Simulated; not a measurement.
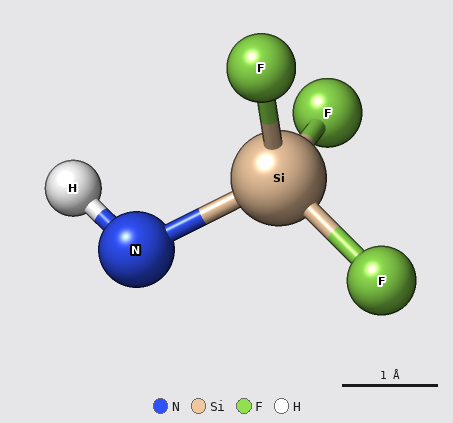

SiNHF₃ (multiplicity 2) (coarse preliminary run), before the relaxation. The picture is a ball-and-stick view, seen at a tilt.

The start comes from a force field.

Theory: UKS PBE-D4/def2-SVP.

Input
```yaml
crystal:
  periodic: [false, false, false]
  atoms:
    - {symbol: N, position_ang: [-0.965600, 0.597800, 0.715800]}
    - {symbol: Si, position_ang: [0.168800, -0.080800, -0.358100]}
    - {symbol: F, position_ang: [-0.111500, 0.413500, -1.872700]}
    - {symbol: F, position_ang: [0.116300, -1.660200, -0.278000]}
    - {symbol: F, position_ang: [1.635800, 0.356800, 0.105500]}
    - {symbol: H, position_ang: [-0.801700, 0.309000, 1.641300]}
basis:
  gaussian: {orbitals: def2-SVP}
magnetization: {spin_polarized: true, initial_magnetization: 1}
hamiltonian: {xc: pbe, dispersion: d4}
relax: {f_tol: 0.03, max_steps: 200}
```

Predict the outcome.

Answer. The atom that moves furthest after the best rigid fit is H6 (0.089 Å). Largest moves by element: H 0.089 Å, F 0.079 Å, N 0.045 Å, Si 0.024 Å. Among the contacts that change: N1–H6 0.983 → 1.039 Å, N1–Si2 1.703 → 1.748 Å, Si2–F4 1.582 → 1.617 Å, Si2–F5 1.600 → 1.617 Å. Bond angles that change, for instance: N1–Si2–F5 108.6° → 111.5°, F3–Si2–F4 110.3° → 107.6°. The energy falls by 3.47 kcal/mol in 4 geometry steps. The largest force component goes from 2.5 to 0.0081 eV/Å.

Step by step:

```
step  E − E(0), kcal/mol  largest force component, eV/Å
   0                0.00                         2.4710
   1               -2.74                         0.7447
   2               -3.45                         0.1178
   3               -3.47                         0.0479
   4               -3.47                         0.0081
```

The structure at the end:

```xyz
6

N    -0.9995    0.6272    0.7224
Si    0.1876   -0.0854   -0.3441
F    -0.0926    0.3977   -1.8537
F     0.1192   -1.7008   -0.3264
F     1.6875    0.3729    0.0485
H    -0.8601    0.3247    1.7071
```

After the run, drawn alike:

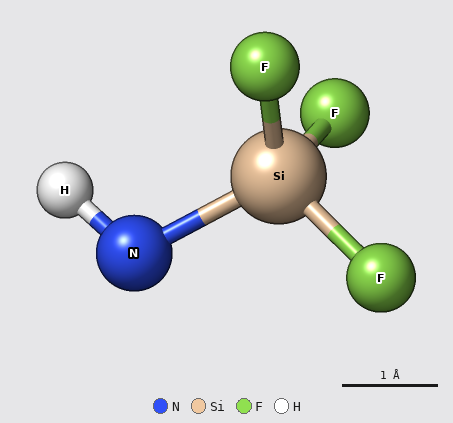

Run time: the run behind this (6 atoms in its input) took 9 s of wall time on 4 threads (processor not recorded). The program was a development build.
